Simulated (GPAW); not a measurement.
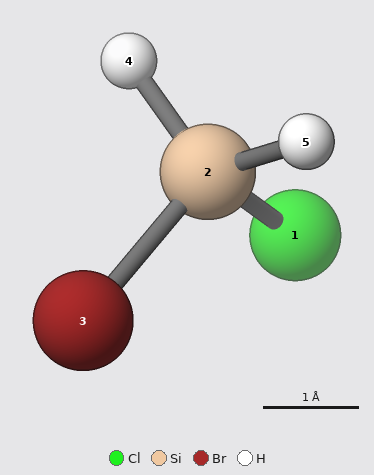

*The input geometry (ball-and-stick view, seen at a tilt; atoms are numbered from 1 in the order of the input).*

Bond lengths as drawn: Br–Si 2.21 Å, Cl–Si 2.04 Å and H–Si 1.48 Å.

Property calculation, with input and output: SiH$_{2}$BrCl

System: SiH$_{2}$BrCl, SMILES Cl[SiH2]Br.
Method: PBE/real-space grid, RKS, scalar-relativistic datasets (GPAW 26.7.0).

The geometry comes from this level: PBE0-D4/def2-TZVP.

### The input (run.py)
```python
import numpy as np
from ase import Atoms
from ase.units import Debye
from gpaw import GPAW

atoms = Atoms(["Cl", "Si", "Br", "H", "H"],
    positions=[[ -0.904200,  -0.544800,   1.665700],
               [  0.152700,  -0.085700,  -0.018800],
               [ -0.989600,   1.311700,  -1.287400],
               [  0.379800,  -1.327700,  -0.782900],
               [  1.411100,   0.572900,   0.382100]])
atoms.center(vacuum=4.5)

dft = GPAW(mode="fd", h=0.18, xc="PBE", maxiter=100, symmetry="off", txt="-")
atoms.calc = dft

energy = atoms.get_potential_energy()
print(f"Energy = {energy:.5f} eV")
forces = atoms.get_forces()
print("Forces (eV/Ang)")
for symbol, f in zip(atoms.symbols, forces):
    print(f'{symbol:2} {f[0]:9.4f} {f[1]:9.4f} {f[2]:9.4f}')
dipole = atoms.get_dipole_moment() / Debye
print(f"Dipole                  {np.linalg.norm(dipole):.3f} D")
homo, lumo = dft.get_homo_lumo()
print(f"HOMO                    {homo:.3f} eV")
print(f"LUMO: {lumo:.3f} eV")
print(f"Gap = {lumo - homo:.3f} eV")
```

Run on 1 thread of AMD EPYC (Zen 3), 189 GiB of memory available, shared host.

Run as:
```bash
OMP_NUM_THREADS=1 python run.py
```

### Output
```
__  _  _
 | _ |_)|_||  |
 |__||  | ||/\| - 26.7.0

units:  Angstrom and eV
cores:  1
OpenMP: False

Versions:
  Python: 3.12.14
  ASE:    3.29.0
  Numpy:  2.5.5
  Scipy:  1.18.1
  Libxc:  7.0.0

Input parameters:
  mode=FD(),
  h=0.18,
  maxiter=100,
  symmetry=Symmetry(point_group=False, time_reversal=False),
  xc=XC(name='PBE')

Diagonalizing LCAO Hamiltonian
Converting LCAO to fd mode
        .---------------------------.
       /|                           |
      / |                           |
     /  |                           |
    /   |                           |
   /    |                           |
  /     |                           |
 *      |                           |
 |      |                           |
 |      |      Cl                   |
 |      |             H             |
 |      |         Si                |
 |      |       Br                  |
 |      |         H                 |
 |      |                           |
 |      .---------------------------.
 |     /                           /
 |    /                           /
 |   /                           /
 |  /                           /
 | /                           /
 |/                           /
 *---------------------------*

Atoms  # Å, Bohr magnetons
|   | symbol |        x |        y |        z |    initial magnetic moments |
|---|--------|----------|----------|----------|-----------------------------|
| 0 |     Cl | 4.585400 | 5.282900 | 7.453100 | ( 0.0000,  0.0000,  0.0000) |
| 1 |     Si | 5.642300 | 5.742000 | 5.768600 | ( 0.0000,  0.0000,  0.0000) |
| 2 |     Br | 4.500000 | 7.139400 | 4.500000 | ( 0.0000,  0.0000,  0.0000) |
| 3 |      H | 5.869400 | 4.500000 | 5.004500 | ( 0.0000,  0.0000,  0.0000) |
| 4 |      H | 6.900700 | 6.400600 | 6.169500 | ( 0.0000,  0.0000,  0.0000) |

Unit cell  # Å
| periodic |         x |         y |         z |   lengths |    angles |
|----------|-----------|-----------|-----------|-----------|-----------|
|       no | 11.400700 |  0.000000 |  0.000000 | 11.400700 | 90.000000 |
|       no |  0.000000 | 11.639400 |  0.000000 | 11.639400 | 90.000000 |
|       no |  0.000000 |  0.000000 | 11.953100 | 11.953100 | 90.000000 |

Number of symmetries: 1
Symmetry operations  # r_c * U_cc + t_c -> r_c
|   | kind |            matrix            |
|---|------|------------------------------|
| 0 |  E   |  1, 0, 0,  0, 1, 0,  0, 0, 1 |

BZ-sampling:
  Number of BZ points: 1
  Number of IBZ points: 1

  Monkhorst-Pack size: [1, 1, 1]
  Monkhorst-Pack shift: [0, 0, 0]

K-points  # in reciprocal-cell coordinates
|   |                                coordinates |     weight |
|---|--------------------------------------------|------------|
| 0 | (  0.00000000,   0.00000000,   0.00000000) | 1.00000000 |

Uniform wave function grid shape: (np.int64(63), np.int64(63), np.int64(67))
Spin-components: 1 (collinear spins)
Bands:           14
Projectors:      21
Spin-degeneracy: 2
Datatype:        float64

  Storage: CPU
  Wave functions: 29_783_376 bytes (29_783_376 per core)

Parallelization:
  kpt:    1
  domain: 1
  band:   1

Density:
  Valence electrons: 20.0
  Components: 1
  Grid points: [64 64 68]
  Charge: 0.0  # |e|

Potential:
  Grid points: [64 64 68]

species:
  Cl:
    name:    Chlorine
    Z:       17.0
    valence: 7
    core:    10
    charge:  0.0  # [|e|]
    file:    Cl.PBE.gz
    compensation charges:
      type: gauss
      rc: 0.25  # [Å]
      lmax: 2
    cutoffs:
      filter: 1.40  # [Å]
      core: 1.49  # [Å]
    projectors
    | kind |    occ | energy [eV] | rcut [Å] |
    |------|--------|-------------|----------|
    |   3s |  2.000 |     -20.689 |    0.794 |
    |   3p |  5.000 |      -8.594 |    0.794 |
    |    s |        |       6.523 |    0.794 |
    |    p |        |      18.617 |    0.794 |
    |    d |        |       0.000 |    0.794 |

    Using partial waves for Cl as LCAO basis

  Si:
    name:    Silicon
    Z:       14.0
    valence: 4
    core:    10
    charge:  0.0  # [|e|]
    file:    Si.PBE.gz
    compensation charges:
      type: gauss
      rc: 0.33  # [Å]
      lmax: 2
    cutoffs:
      filter: 1.86  # [Å]
      core: 2.06  # [Å]
    projectors
    | kind |    occ | energy [eV] | rcut [Å] |
    |------|--------|-------------|----------|
    |   3s |  2.000 |     -10.812 |    1.058 |
    |   3p |  2.000 |      -4.081 |    1.058 |
    |    s |        |      16.399 |    1.058 |
    |    p |        |      23.130 |    1.058 |
    |    d |        |       0.000 |    1.058 |

    Using partial waves for Si as LCAO basis

  Br:
    name:    Bromine
    Z:       35.0
    valence: 7
    core:    28
    charge:  0.0  # [|e|]
    file:    Br.PBE.gz
    compensation charges:
      type: gauss
      rc: 0.35  # [Å]
      lmax: 2
    cutoffs:
      filter: 1.98  # [Å]
      core: 2.38  # [Å]
    projectors
    | kind |    occ | energy [eV] | rcut [Å] |
    |------|--------|-------------|----------|
    |   4s |  2.000 |     -20.121 |    1.111 |
    |   4p |  5.000 |      -7.861 |    1.111 |
    |    s |        |       7.091 |    1.111 |
    |    p |        |      19.351 |    1.111 |
    |    d |        |       0.000 |    1.111 |

    Using partial waves for Br as LCAO basis

  H:
    name:    Hydrogen
    Z:       1.0
    valence: 1
    core:    0
    charge:  0.0  # [|e|]
    file:    H.PBE.gz
    compensation charges:
      type: gauss
      rc: 0.15  # [Å]
      lmax: 2
    cutoffs:
      filter: 0.85  # [Å]
      core: 0.53  # [Å]
    projectors
    | kind |    occ | energy [eV] | rcut [Å] |
    |------|--------|-------------|----------|
    |   1s |  1.000 |      -6.494 |    0.476 |
    |    s |        |      20.717 |    0.476 |
    |    p |        |       0.000 |    0.476 |

    Using partial waves for H as LCAO basis

Reference energy: -91368.521700  # eV

eigensolver:
  PPCG
  Converge bands: occupied
  niter=2

density mixing:
  MSR1-Mixer
  Pratt-step length: 0.05
  Maximum mixing coefficient: 0.75
  Old densities: 10
  SVD Regularization: 0.005
  Good broyden scale: 1.0
  Trust region scale: 1.0
  Backstep threshold: 4.0
  History deletion threshold: 6.0
  Fourier metric: weight=20.0, sigma=0.015

occupation numbers:
  # Zero width

FastPoissonSolver using
    Stencil: 6*3+1=19 point O(h^6) finite-difference Laplacian
    FFT axes: []
    FST axes: [np.int64(0), np.int64(1), np.int64(2)]

xc functional:
  name: PBE with 2 nearest neighbor stencil
interpolation: tri-quintic # 5. degree polynomial

Initialization done in: 11.488 s

convergence criteria:
- Maximum [total energy] change in last 3 cyles: 0.0005 eV / valence electron
- Maximum integral of absolute [dens]ity change: 0.0001 electrons / valence electron
- Maximum integral of absolute [eigenst]ate change: 4e-08 eV^2 / valence electron
maximum number of iterations: 100

SCF iterations
|iter     |     time |      energy | eigst |  dens |
|---------|----------|-------------|-------|-------|
|iter:   1| 00:00:14 |  -18.741721 | +0.86 |       |
|iter:   2| 00:00:21 |  -18.724437 | -0.26 | -0.91 |
|iter:   3| 00:00:26 |  -18.209756 | +0.12 | -0.94 |
|iter:   4| 00:00:31 |  -18.100155 | -0.17 | -1.36 |
|iter:   5| 00:00:36 |  -18.096888 | -1.16 | -1.80 |
|iter:   6| 00:00:42 |  -18.099055c| -1.91 | -2.15 |
|iter:   7| 00:00:46 |  -18.099299c| -2.74 | -2.63 |
|iter:   8| 00:00:51 |  -18.099298c| -3.72 | -3.16 |
|iter:   9| 00:00:56 |  -18.099301c| -4.36 | -3.69 |
|iter:  10| 00:01:02 |  -18.099302c| -5.16 | -4.14c|
|iter:  11| 00:01:08 |  -18.099302c| -5.67 | -4.43c|
|iter:  12| 00:01:15 |  -18.099302c| -6.31 | -4.70c|
|iter:  13| 00:01:21 |  -18.099302c| -7.07 | -5.46c|
|iter:  14| 00:01:25 |  -18.099302c| -7.59c| -5.74c|

Converged in 14 steps
SCF loop duration: 73.290 s (5.235 s/step)
Energy contributions relative to reference atoms: (reference = -91368.521700)

Energy contributions:
  Kinetic:          23.615657
  Coulomb:         -24.695565
  Zero:              0.131837
  External:          0.000000
  Xc:              -17.151231
  Entropy:           0.000000
  Spinorbit:         0.000000
  ----------------------------
  Free energy:     -18.099302
  Extrapolated:    -18.099302

dipole moment: (0.195639, -0.072234, -0.055110)  # |e|*Ang

Fermi level: -4.440
Eigenvalues  # (at kpt = [0.000, 0.000, 0.000])
| band index |      eig [eV] | occ [0-2] |
|------------|---------------|-----------|
|          0 |       -21.230 |     2.000 |
|        ... |               |           |
|          2 |       -13.710 |     2.000 |
|          3 |       -10.189 |     2.000 |
|          4 |        -9.949 |     2.000 |
|          5 |        -9.826 |     2.000 |
|          6 |        -8.245 |     2.000 |
|          7 |        -8.102 |     2.000 |
|          8 |        -7.576 |     2.000 |
|          9 |        -7.419 |     2.000 |
|         10 |        -1.462 |     0.000 |
|         11 |        -1.083 |     0.000 |
|         12 |        -0.584 |     0.000 |
|         13 |         0.123 |     0.000 |

Gap: 5.957 eV
Transition (v -> c):
  (s=0, k=0, n=9, [0.00, 0.00, 0.00]) -> (s=0, k=0, n=10, [0.00, 0.00, 0.00])
No difference between direct/indirect transitions
vacuum-level: 0.000  # V
Energy = -18.09930 eV

Forces  # eV/Ang
|        x |        y |        z |
|----------|----------|----------|
| -0.18451 | -0.11486 |  0.33194 |  # Cl   0
|  0.14871 | -0.02610 | -0.08874 |  # Si   1
| -0.16070 |  0.21218 | -0.20579 |  # Br   2
|  0.02979 | -0.16603 | -0.09779 |  # H    3
|  0.17134 |  0.08674 |  0.05354 |  # H    4

Force computation time: 0.236  # s
Forces (eV/Ang)
Cl   -0.1845   -0.1149    0.3319
Si    0.1487   -0.0261   -0.0887
Br   -0.1607    0.2122   -0.2058
H     0.0298   -0.1660   -0.0978
H     0.1713    0.0867    0.0535
Dipole                  1.036 D
HOMO                    -7.419 eV
LUMO: -1.462 eV
Gap = 5.957 eV
```

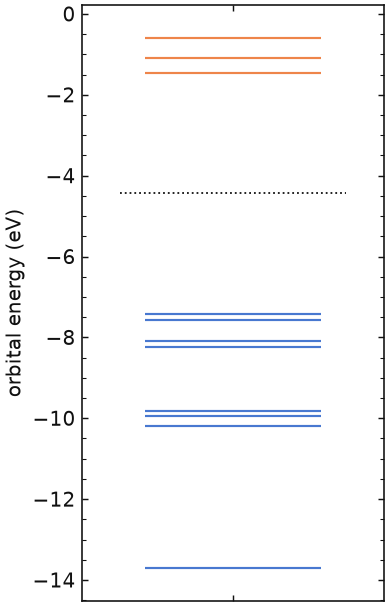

*Orbital energies near the frontier; the dotted line parts filled from empty levels, and levels within 0.02 eV of each other stand side by side.*

Highest filled −7.42 eV, lowest empty −1.46 eV, 5.96 eV apart.

### Summary

| quantity | value |
| --- | --- |
| outcome | converged |
| energy relative to the program's reference atoms | −18.0993 eV |
| largest force | 0.397 eV/Å |
| HOMO | −7.42 eV |
| LUMO | −1.46 eV |
| dipole moment | 1.04 D |
| wall time | 87 s |
| peak memory | 0.68 GiB |
